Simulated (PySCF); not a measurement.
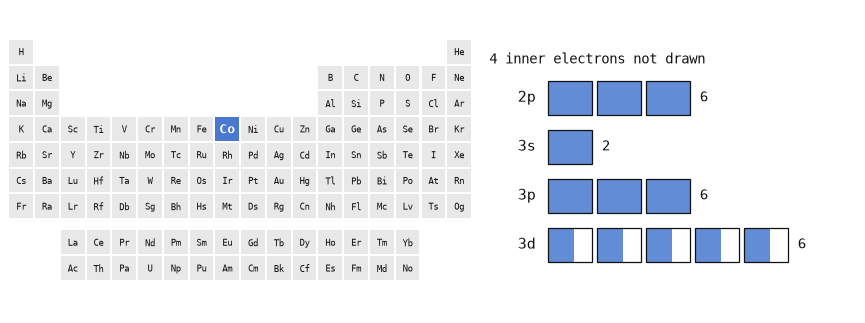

*Left, the place of cobalt in the periodic table; right, the outer shells of the nominal configuration: a box for each of the 2l + 1 orbitals, shaded by the share of the shell that is filled, with the electron count at the right.*

## Atomic calculation, with input and output: Co³⁺

System: Co³⁺, configuration 1s2 2s2 2p6 3s2 3p6 3d6, multiplicity 5.
Method: unrestricted BP86, aug-cc-pVDZ-DK, spin-free X2C-1e, Gaussian nucleus (PySCF).

Summary:

```tsv
quantity	value
outcome	converged
total energy	−1391.2563 hartree
⟨S²⟩	6.001
⟨L²⟩	6.00
SCF iterations	5
hardware	1 CPU thread, shared host
CPU time	1.1 s (integrals apart)
```

Input:
```python
from pyscf import gto, scf, dft, mp, cc
import basis_set_exchange as bse
mol = gto.M(atom="Co 0 0 0", charge=3, spin=4, symmetry="D2h",
            basis=gto.basis.parse(bse.get_basis("aug-cc-pVDZ-DK", elements=["Co"], fmt="nwchem")),
            nucmod="G")
mf = dft.UKS(mol, xc="B88,P86").sfx2c1e()
mf.irrep_nelec = {'Ag': (5, 3), 'B1g': (1, 1), 'B2g': (1, 0), 'B3g': (1, 0), 'B1u': (2, 2), 'B2u': (2, 2), 'B3u': (2, 2)}
mf.kernel()
```

The script is an equivalent of what the driver set up; the driver started from orbitals of its own, so the log can be shorter than this script's would be, and it computed the properties (radii, ⟨L²⟩, response) afterwards. It held the occupations shell by shell, which the script's counts by irreducible representation don't always enforce.

Log (extracts):
```
damping factor = 0
level_shift factor = 0
DIIS = <class 'pyscf.scf.diis.CDIIS'>
diis_start_cycle = 1
diis_space = 10
diis_damp = 0
SCF conv_tol = 1e-09
SCF conv_tol_grad = None
number electrons alpha = 14  beta = 10
XC functionals = B88,P86
    A. D. Becke.,  Phys. Rev. A 38, 3098 (1988)
    J. P. Perdew.,  Phys. Rev. B 33, 8822 (1986)
cycle= 1 E= -1391.2557318023  delta_E= -0.00365  |g|= 0.0543  |ddm|= 0.187
cycle= 2 E= -1391.25569552946  delta_E= 3.63e-05  |g|= 0.0553  |ddm|= 0.185
cycle= 3 E= -1391.25633968519  delta_E= -0.000644  |g|= 0.000772  |ddm|= 0.093
cycle= 4 E= -1391.25633981289  delta_E= -1.28e-07  |g|= 4.94e-05  |ddm|= 0.00154
cycle= 5 E= -1391.25633981371  delta_E= -8.18e-10  |g|= 2.45e-06  |ddm|= 0.00015
converged SCF energy = -1391.25633981371  <S^2> = 6.0007027  2S+1 = 5.0002811
```

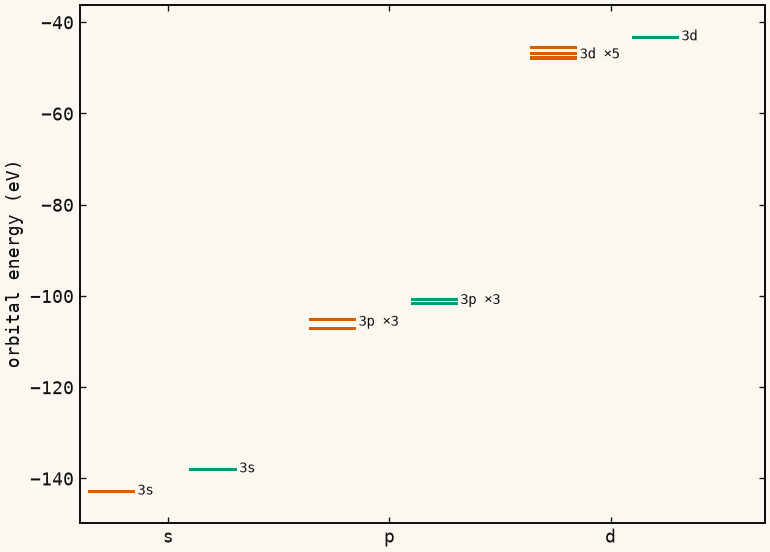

*Orbital energies of the mean field, from the top down to −142.7 eV, by angular momentum, α spin at the left of each column and β at the right; ×n counts the orbitals under one label.*

The highest filled orbital is 3d β at −43.1 eV, the lowest empty one d β at −43.0 eV.
